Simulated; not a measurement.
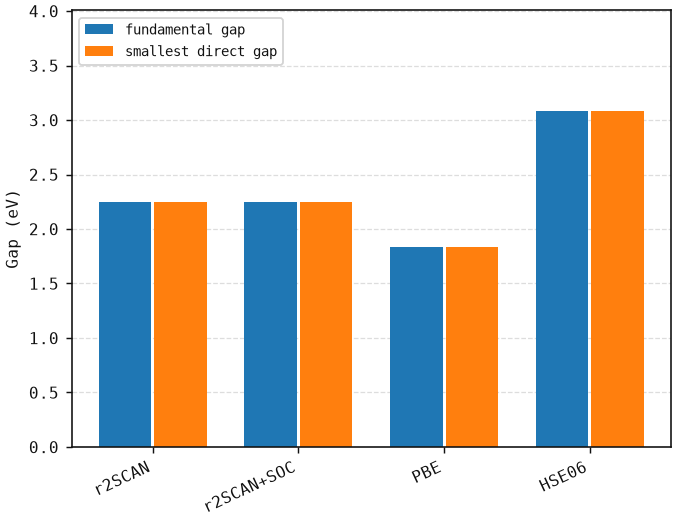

Gaps of GaN, space group P6_3mc, 4 atoms in the cell, wurtzite type, epitaxial (xy) strain +1.0%, at several levels of theory on one cell (plane waves and PAW; edges over the mesh and the special points).

### How does the gap depend on the level, and does its kind change?

In rising order: PBE 1.83 eV, r2SCAN+SOC 2.24 eV, r2SCAN 2.24 eV and HSE06 3.08 eV. It is direct at every level.

Timing: 4 timed runs behind this needed 3.1 to 35 s of wall time each, on 2 threads of AMD EPYC 7R13 (Zen 3), plus one NVIDIA H100 GPU for 2 of the runs. Shared hosts; development build.
